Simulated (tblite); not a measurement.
# Geometry relaxation of C4H3B

The run: geometry relaxation of C4H3B, SMILES C#CBC#C. Method and program: GFN2-xTB geometry optimisation, gas phase (tblite 0.8.0).

It belongs to a series of runs on one base structure; here: H on B replaced by ethynyl.

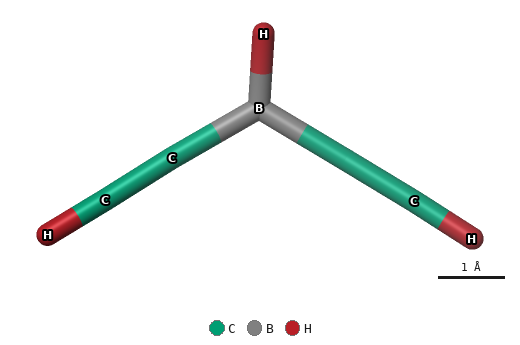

**Figure 1.** The input geometry (stick view, seen on its broad side). Bond lengths as drawn: B–C 1.54 to 1.56 Å, B–H 1.20 Å, C–C 1.21 to 1.23 Å and C–H 1.05 Å.

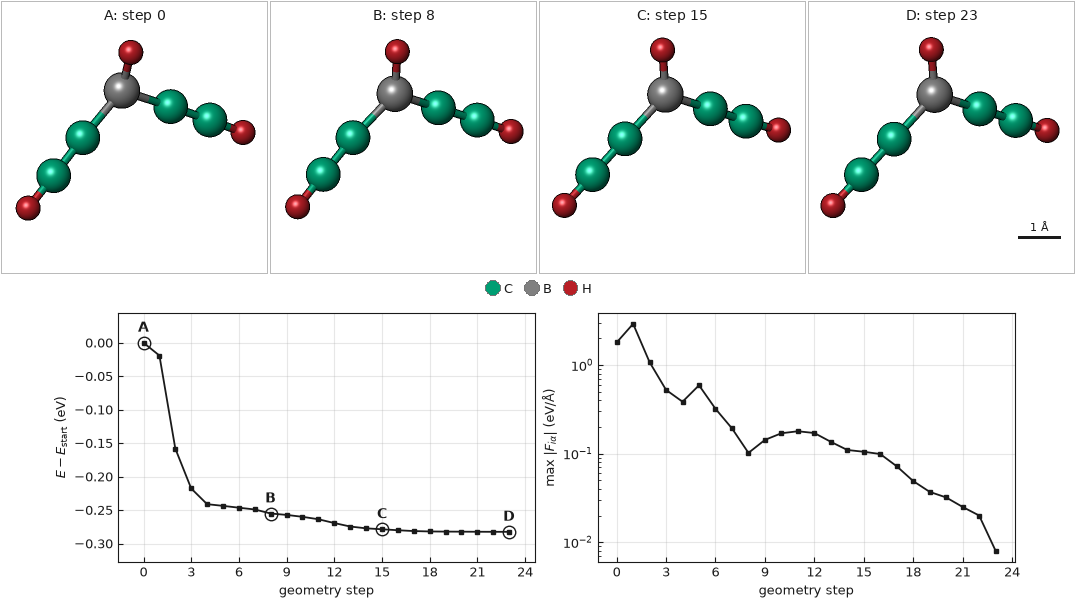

**Figure 2.** Frames of the relaxation (ball-and-stick view, seen at a tilt) above the curves, on which the letters mark them (steps are counted from 0).

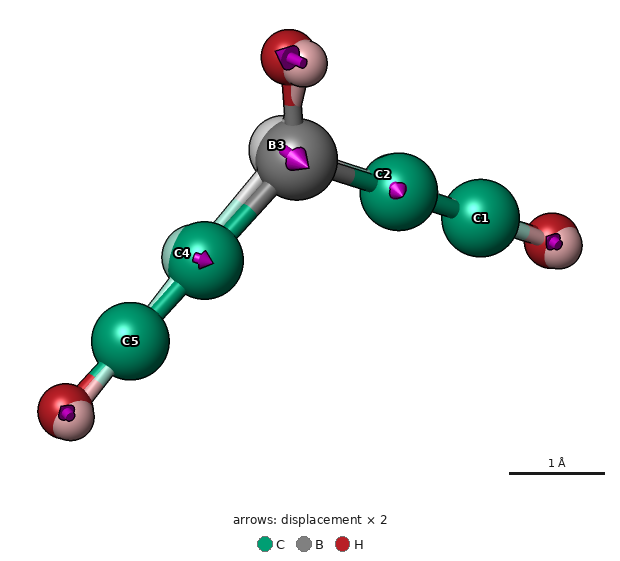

**Figure 3.** Start (faint) and end (solid) with the displacements as pink arrows, magnified 2 times (ball-and-stick view, seen at a tilt). The two geometries are laid on each other by the best rigid fit. After 23 geometry steps the energy has fallen by 0.282 eV. The largest force component goes from 1.8 to 0.008 eV/Å. The atom that moves furthest after the best rigid fit is B3 (0.23 Å). Largest moves by element: B 0.23 Å, H 0.22 Å, C 0.12 Å. Among the contacts that change: B3–C4 1.564 → 1.504 Å, C2–B3 1.538 → 1.504 Å, B3–H7 1.199 → 1.172 Å, C1–C2 1.227 → 1.206 Å. Among the angles that change: C2–B3–H7 115.3° → 120.7°, C4–B3–H7 116.9° → 120.5°. (Atoms are counted from 1 in the order of the input.)

The input that produced these results follows, with the program's output.

## Input file
```
{"job": {"kind": "relax", "xc": "GFN2-xTB", "basis": "xTB"}, "charge": 0, "multiplicity": 1}
C      2.094100    -1.004200     1.058200
C      1.302700    -0.218500     0.545400
B      0.298100     0.768500    -0.072000
C     -1.218700     0.388300    -0.061200
C     -2.385600     0.056400    -0.026300
H      2.750800    -1.694500     1.498400
H      0.568000     1.928500     0.066900
H     -3.400400    -0.215200     0.000900
```

The first line tells a small driver script what to run in tblite; the rest is the geometry in Å.

Launched with:
```bash
OMP_NUM_THREADS=1 python <driver script> task.json out
```

## What the program printed
```
step      E/eV     max force
  0    -303.60212    2.335
  1    -303.62122    4.458
  2    -303.76024    1.087
  3    -303.81984    0.570
  4    -303.84326    0.521
  5    -303.84578    0.608
  6    -303.84854    0.361
  7    -303.85119    0.240
  8    -303.85720    0.136
  9    -303.85931    0.168
 10    -303.86214    0.194
 11    -303.86579    0.209
 12    -303.87147    0.191
 13    -303.87665    0.144
 14    -303.87936    0.126
 15    -303.88074    0.127
 16    -303.88221    0.110
 17    -303.88342    0.079
 18    -303.88403    0.050
 19    -303.88423    0.041
 20    -303.88435    0.035
 21    -303.88447    0.034
 22    -303.88455    0.026
 23    -303.88458    0.009
```

## Trajectory as extended XYZ (Å, eV, eV/Å), 24 frames, from step=0 to step=23
```
8
Properties=species:S:1:pos:R:3:forces:R:3 step=0 energy=-303.60212
C     2.0941   -1.0042    1.0582   -1.5240   1.4320  -1.0380
C     1.3027   -0.2185    0.5454    0.7850  -1.0480   0.1620
B     0.2981    0.7685   -0.0720   -0.8220  -0.0810   1.8020
C    -1.2187    0.3883   -0.0612    0.5730  -0.1440  -0.3320
C    -2.3856    0.0564   -0.0263    1.0100   0.2830  -0.0990
H     2.7508   -1.6945    1.4984    0.0680   0.0140   0.0730
H     0.5680    1.9285    0.0669   -0.0560  -0.4800  -0.6140
H    -3.4004   -0.2152    0.0009   -0.0340   0.0240   0.0460
8
Properties=species:S:1:pos:R:3:forces:R:3 step=1 energy=-303.62122
C     2.0723   -0.9837    1.0433    2.7270  -2.8270   1.7620
C     1.3140   -0.2335    0.5477   -2.9270   2.6120  -2.1180
B     0.2864    0.7674   -0.0463   -0.3160  -0.2200   1.5720
C    -1.2105    0.3862   -0.0660    1.0140   0.0060  -0.2450
C    -2.3712    0.0605   -0.0277   -0.3260  -0.0910  -0.0550
H     2.7517   -1.6943    1.4995   -0.6180   0.7390  -0.4140
H     0.5672    1.9216    0.0581   -0.0480  -0.3830  -0.5140
H    -3.4009   -0.2148    0.0015    0.4940   0.1640   0.0130
8
Properties=species:S:1:pos:R:3:forces:R:3 step=2 energy=-303.76024
C     2.0772   -0.9904    1.0460    0.2650  -0.3680   0.1460
C     1.2998   -0.2244    0.5332   -0.4350   0.1380  -0.3810
B     0.2754    0.7648   -0.0155   -0.0760   0.1000   1.0800
C    -1.1968    0.3848   -0.0713    0.0320  -0.2210  -0.1280
C    -2.3631    0.0628   -0.0292   -0.0770  -0.0260  -0.0590
H     2.7477   -1.6885    1.4971   -0.3140   0.4190  -0.2320
H     0.5663    1.9137    0.0478   -0.0450  -0.2470  -0.4120
H    -3.3975   -0.2133    0.0021    0.6510   0.2040  -0.0140
8
Properties=species:S:1:pos:R:3:forces:R:3 step=3 energy=-303.81984
C     2.0742   -0.9906    1.0429   -0.3690   0.2710  -0.2700
C     1.2913   -0.2255    0.5216    0.2300  -0.4810   0.2010
B     0.2646    0.7655    0.0292    0.0590   0.1830   0.5250
C    -1.1876    0.3788   -0.0780   -0.2670  -0.2390   0.0080
C    -2.3552    0.0649   -0.0315    0.0110  -0.0120  -0.0500
H     2.7404   -1.6778    1.4920   -0.0760   0.1630  -0.1050
H     0.5647    1.9027    0.0317   -0.0140  -0.0230  -0.2680
H    -3.3832   -0.2085    0.0023    0.4260   0.1380  -0.0410
8
Properties=species:S:1:pos:R:3:forces:R:3 step=4 energy=-303.84326
C     2.0692   -0.9897    1.0385   -0.3310   0.2460  -0.2380
C     1.2856   -0.2307    0.5149    0.1980  -0.3860   0.2880
B     0.2578    0.7685    0.0682    0.0170   0.1250   0.1060
C    -1.1843    0.3711   -0.0821    0.0920  -0.0800   0.1120
C    -2.3493    0.0661   -0.0340   -0.1400  -0.0590  -0.0290
H     2.7345   -1.6682    1.4869    0.0840  -0.0140  -0.0260
H     0.5635    1.8955    0.0163    0.0140   0.1320  -0.1540
H    -3.3679   -0.2033    0.0017    0.0670   0.0350  -0.0590
8
Properties=species:S:1:pos:R:3:forces:R:3 step=5 energy=-303.84578
C     2.0662   -0.9891    1.0358   -0.0090  -0.0620  -0.0170
C     1.2834   -0.2346    0.5152   -0.0970  -0.0520   0.1230
B     0.2557    0.7708    0.0813    0.0930   0.0960   0.0000
C    -1.1797    0.3682   -0.0815   -0.5060  -0.2010   0.1560
C    -2.3506    0.0654   -0.0351    0.5920   0.1310  -0.0480
H     2.7339   -1.6653    1.4848    0.0790  -0.0200  -0.0390
H     0.5634    1.8955    0.0093    0.0190   0.1400  -0.1150
H    -3.3631   -0.2014    0.0006   -0.1710  -0.0330  -0.0600
8
Properties=species:S:1:pos:R:3:forces:R:3 step=6 energy=-303.84854
C     2.0641   -0.9899    1.0338    0.1650  -0.2230   0.1050
C     1.2802   -0.2380    0.5169   -0.2550   0.1570   0.0310
B     0.2553    0.7739    0.0909    0.0120   0.0330  -0.0850
C    -1.1812    0.3638   -0.0790    0.3210   0.0540   0.1570
C    -2.3459    0.0659   -0.0365   -0.2640  -0.0900  -0.0080
H     2.7344   -1.6634    1.4826    0.0800  -0.0350  -0.0430
H     0.5636    1.8975    0.0026    0.0150   0.1180  -0.0860
H    -3.3614   -0.2003   -0.0011   -0.0740  -0.0140  -0.0720
8
Properties=species:S:1:pos:R:3:forces:R:3 step=7 energy=-303.85119
C     2.0647   -0.9914    1.0342    0.0920  -0.1500   0.0590
C     1.2788   -0.2380    0.5197   -0.1710   0.0990   0.0590
B     0.2568    0.7750    0.0869   -0.0040   0.0270  -0.0340
C    -1.1809    0.3636   -0.0759    0.1930   0.0300   0.1400
C    -2.3470    0.0653   -0.0367   -0.1520  -0.0600  -0.0090
H     2.7364   -1.6647    1.4823    0.0650  -0.0250  -0.0480
H     0.5640    1.9004    0.0020    0.0120   0.0840  -0.0970
H    -3.3636   -0.2008   -0.0023   -0.0340  -0.0060  -0.0700
8
Properties=species:S:1:pos:R:3:forces:R:3 step=8 energy=-303.85720
C     2.0643   -0.9979    1.0332   -0.0460   0.0040  -0.0140
C     1.2696   -0.2407    0.5327    0.0300   0.0450   0.1000
B     0.2603    0.7819    0.0847   -0.0490  -0.0150   0.0560
C    -1.1783    0.3595   -0.0607   -0.1020   0.0290   0.0850
C    -2.3483    0.0626   -0.0389    0.0980   0.0110   0.0060
H     2.7440   -1.6671    1.4778    0.0170  -0.0140  -0.0670
H     0.5654    1.9123   -0.0092   -0.0050  -0.0620  -0.0970
H    -3.3680   -0.2011   -0.0094    0.0560   0.0030  -0.0690
8
Properties=species:S:1:pos:R:3:forces:R:3 step=9 energy=-303.85931
C     2.0628   -1.0014    1.0319   -0.0680   0.0420  -0.0170
C     1.2640   -0.2420    0.5402    0.0920   0.0570   0.1080
B     0.2603    0.7858    0.0898   -0.0470  -0.0310   0.0500
C    -1.1767    0.3570   -0.0517   -0.1430   0.0610   0.0640
C    -2.3474    0.0613   -0.0403    0.1120   0.0190   0.0190
H     2.7478   -1.6675    1.4737    0.0010  -0.0200  -0.0740
H     0.5660    1.9169   -0.0190   -0.0130  -0.1230  -0.0790
H    -3.3678   -0.2007   -0.0144    0.0650  -0.0050  -0.0700
8
Properties=species:S:1:pos:R:3:forces:R:3 step=10 energy=-303.86214
C     2.0600   -1.0059    1.0301   -0.0660   0.0670  -0.0040
C     1.2573   -0.2419    0.5517    0.1420   0.0780   0.1070
B     0.2590    0.7904    0.0994   -0.0220  -0.0440   0.0210
C    -1.1752    0.3551   -0.0386   -0.1190   0.1090   0.0410
C    -2.3453    0.0596   -0.0417    0.0560   0.0130   0.0360
H     2.7526   -1.6679    1.4664   -0.0150  -0.0310  -0.0800
H     0.5664    1.9200   -0.0344   -0.0180  -0.1700  -0.0500
H    -3.3658   -0.2000   -0.0226    0.0420  -0.0220  -0.0710
8
Properties=species:S:1:pos:R:3:forces:R:3 step=11 energy=-303.86579
C     2.0563   -1.0107    1.0289   -0.0450   0.0810   0.0170
C     1.2519   -0.2386    0.5669    0.1660   0.0860   0.0930
B     0.2568    0.7945    0.1103    0.0180  -0.0460  -0.0010
C    -1.1749    0.3560   -0.0223   -0.0630   0.1400   0.0180
C    -2.3429    0.0576   -0.0425   -0.0270   0.0030   0.0470
H     2.7579   -1.6693    1.4560   -0.0290  -0.0430  -0.0810
H     0.5665    1.9197   -0.0532   -0.0150  -0.1790  -0.0240
H    -3.3627   -0.1998   -0.0338   -0.0050  -0.0430  -0.0680
8
Properties=species:S:1:pos:R:3:forces:R:3 step=12 energy=-303.87147
C     2.0512   -1.0167    1.0286   -0.0070   0.0970   0.0400
C     1.2480   -0.2292    0.5917    0.1710   0.0580   0.0610
B     0.2538    0.7983    0.1242    0.0660  -0.0320  -0.0020
C    -1.1766    0.3624    0.0025   -0.0070   0.1340  -0.0120
C    -2.3401    0.0547   -0.0421   -0.1120   0.0000   0.0510
H     2.7650   -1.6731    1.4385   -0.0440  -0.0540  -0.0730
H     0.5662    1.9140   -0.0808    0.0030  -0.1340  -0.0060
H    -3.3585   -0.2010   -0.0523   -0.0710  -0.0680  -0.0600
8
Properties=species:S:1:pos:R:3:forces:R:3 step=13 energy=-303.87665
C     2.0472   -1.0205    1.0305    0.0410   0.0940   0.0560
C     1.2494   -0.2162    0.6163    0.1240   0.0120   0.0150
B     0.2519    0.7996    0.1345    0.0710  -0.0160   0.0300
C    -1.1806    0.3733    0.0255    0.0120   0.0740  -0.0310
C    -2.3391    0.0523   -0.0399   -0.1360   0.0100   0.0450
H     2.7703   -1.6786    1.4201   -0.0460  -0.0620  -0.0530
H     0.5659    1.9037   -0.1055    0.0360  -0.0370  -0.0150
H    -3.3560   -0.2041   -0.0713   -0.1020  -0.0750  -0.0470
8
Properties=species:S:1:pos:R:3:forces:R:3 step=14 energy=-303.87936
C     2.0463   -1.0209    1.0335    0.0910   0.0590   0.0650
C     1.2539   -0.2062    0.6315    0.0400   0.0000  -0.0260
B     0.2517    0.7988    0.1398    0.0290   0.0020   0.0560
C    -1.1849    0.3827    0.0386    0.0050   0.0050  -0.0340
C    -2.3403    0.0514   -0.0371   -0.1100   0.0250   0.0350
H     2.7723   -1.6837    1.4077   -0.0300  -0.0690  -0.0290
H     0.5664    1.8951   -0.1199    0.0610   0.0430  -0.0340
H    -3.3563   -0.2078   -0.0840   -0.0860  -0.0640  -0.0330
8
Properties=species:S:1:pos:R:3:forces:R:3 step=15 energy=-303.88074
C     2.0473   -1.0197    1.0363    0.1050   0.0390   0.0600
C     1.2574   -0.2008    0.6393   -0.0110  -0.0060  -0.0410
B     0.2520    0.7983    0.1434   -0.0130   0.0310   0.0540
C    -1.1879    0.3878    0.0449   -0.0160  -0.0390  -0.0300
C    -2.3423    0.0516   -0.0349   -0.0670   0.0370   0.0270
H     2.7728   -1.6879    1.4006   -0.0130  -0.0720  -0.0110
H     0.5678    1.8910   -0.1280    0.0640   0.0580  -0.0370
H    -3.3580   -0.2110   -0.0913   -0.0500  -0.0470  -0.0220
8
Properties=species:S:1:pos:R:3:forces:R:3 step=16 energy=-303.88221
C     2.0505   -1.0168    1.0401    0.0990   0.0220   0.0420
C     1.2612   -0.1967    0.6448   -0.0570  -0.0050  -0.0430
B     0.2521    0.7985    0.1478   -0.0530   0.0540   0.0340
C    -1.1913    0.3915    0.0489   -0.0220  -0.0650  -0.0160
C    -2.3457    0.0529   -0.0321   -0.0230   0.0420   0.0130
H     2.7725   -1.6934    1.3943    0.0050  -0.0670   0.0060
H     0.5706    1.8886   -0.1355    0.0520   0.0420  -0.0280
H    -3.3609   -0.2151   -0.0980   -0.0010  -0.0240  -0.0080
8
Properties=species:S:1:pos:R:3:forces:R:3 step=17 energy=-303.88342
C     2.0551   -1.0129    1.0435    0.0650   0.0200   0.0140
C     1.2635   -0.1956    0.6460   -0.0720  -0.0040  -0.0240
B     0.2515    0.8000    0.1518   -0.0620   0.0490   0.0030
C    -1.1938    0.3918    0.0493   -0.0160  -0.0590   0.0040
C    -2.3495    0.0552   -0.0299    0.0130   0.0370  -0.0010
H     2.7718   -1.6988    1.3912    0.0090  -0.0460   0.0110
H     0.5742    1.8885   -0.1398    0.0280   0.0080  -0.0100
H    -3.3637   -0.2188   -0.1017    0.0350  -0.0040   0.0020
8
Properties=species:S:1:pos:R:3:forces:R:3 step=18 energy=-303.88403
C     2.0588   -1.0097    1.0450    0.0220   0.0320  -0.0100
C     1.2632   -0.1972    0.6437   -0.0490  -0.0100   0.0030
B     0.2503    0.8018    0.1535   -0.0360   0.0170  -0.0160
C    -1.1943    0.3894    0.0472   -0.0050  -0.0300   0.0180
C    -2.3516    0.0572   -0.0291    0.0250   0.0260  -0.0080
H     2.7710   -1.7017    1.3916   -0.0020  -0.0180   0.0040
H     0.5766    1.8900   -0.1400    0.0070  -0.0180   0.0050
H    -3.3649   -0.2204   -0.1016    0.0380   0.0010   0.0040
8
Properties=species:S:1:pos:R:3:forces:R:3 step=19 energy=-303.88423
C     2.0600   -1.0083    1.0449    0.0040   0.0370  -0.0160
C     1.2617   -0.1986    0.6425   -0.0230  -0.0150   0.0160
B     0.2494    0.8028    0.1539   -0.0070  -0.0050  -0.0170
C    -1.1939    0.3876    0.0465   -0.0010  -0.0090   0.0190
C    -2.3518    0.0582   -0.0293    0.0180   0.0180  -0.0080
H     2.7707   -1.7024    1.3923   -0.0150  -0.0010  -0.0040
H     0.5773    1.8908   -0.1396    0.0000  -0.0230   0.0090
H    -3.3644   -0.2205   -0.1009    0.0240  -0.0020   0.0020
8
Properties=species:S:1:pos:R:3:forces:R:3 step=20 energy=-303.88435
C     2.0606   -1.0073    1.0446    0.0000   0.0320  -0.0140
C     1.2601   -0.1992    0.6428   -0.0080  -0.0140   0.0190
B     0.2488    0.8032    0.1541    0.0130  -0.0170  -0.0130
C    -1.1935    0.3867    0.0472    0.0050   0.0050   0.0160
C    -2.3515    0.0589   -0.0296    0.0050   0.0110  -0.0070
H     2.7705   -1.7028    1.3921   -0.0220   0.0100  -0.0090
H     0.5776    1.8905   -0.1400   -0.0020  -0.0190   0.0080
H    -3.3636   -0.2206   -0.1010    0.0090  -0.0060   0.0010
8
Properties=species:S:1:pos:R:3:forces:R:3 step=21 energy=-303.88447
C     2.0614   -1.0058    1.0442    0.0010   0.0190  -0.0090
C     1.2584   -0.1993    0.6447    0.0020  -0.0110   0.0150
B     0.2482    0.8034    0.1547    0.0250  -0.0220  -0.0050
C    -1.1933    0.3864    0.0494    0.0070   0.0130   0.0090
C    -2.3512    0.0597   -0.0299   -0.0060   0.0030  -0.0050
H     2.7700   -1.7033    1.3907   -0.0230   0.0150  -0.0100
H     0.5780    1.8894   -0.1415    0.0000  -0.0090   0.0050
H    -3.3624   -0.2211   -0.1021   -0.0070  -0.0090   0.0000
8
Properties=species:S:1:pos:R:3:forces:R:3 step=22 energy=-303.88455
C     2.0623   -1.0043    1.0441    0.0030   0.0050  -0.0040
C     1.2572   -0.1989    0.6470    0.0030  -0.0060   0.0070
B     0.2481    0.8032    0.1552    0.0200  -0.0160   0.0020
C    -1.1934    0.3869    0.0519    0.0050   0.0130   0.0020
C    -2.3511    0.0605   -0.0300   -0.0090  -0.0010  -0.0040
H     2.7693   -1.7039    1.3889   -0.0130   0.0120  -0.0060
H     0.5784    1.8879   -0.1433    0.0030   0.0000   0.0020
H    -3.3617   -0.2218   -0.1036   -0.0120  -0.0080   0.0010
8
Properties=species:S:1:pos:R:3:forces:R:3 step=23 energy=-303.88458
C     2.0629   -1.0036    1.0442    0.0030  -0.0010  -0.0030
C     1.2569   -0.1986    0.6483    0.0000  -0.0030   0.0020
B     0.2484    0.8028    0.1553    0.0070  -0.0050   0.0030
C    -1.1936    0.3875    0.0531    0.0000   0.0080  -0.0010
C    -2.3513    0.0609   -0.0300   -0.0040  -0.0010  -0.0030
H     2.7688   -1.7042    1.3878   -0.0020   0.0050   0.0000
H     0.5787    1.8871   -0.1441    0.0040   0.0020   0.0000
H    -3.3617   -0.2224   -0.1044   -0.0070  -0.0040   0.0020
```

## Summary

| quantity | value |
| --- | --- |
| outcome | converged |
| total energy | −303.8846 eV |
| hardware | 1 CPU thread, shared host |
| peak memory | 0.18 GiB |

Time and hardware: the GFN2-xTB geometry optimisation behind this (8 atoms in its input) took 0.05 s of wall time on one thread of Arm Neoverse V2. The machine was shared, so the time is rough.
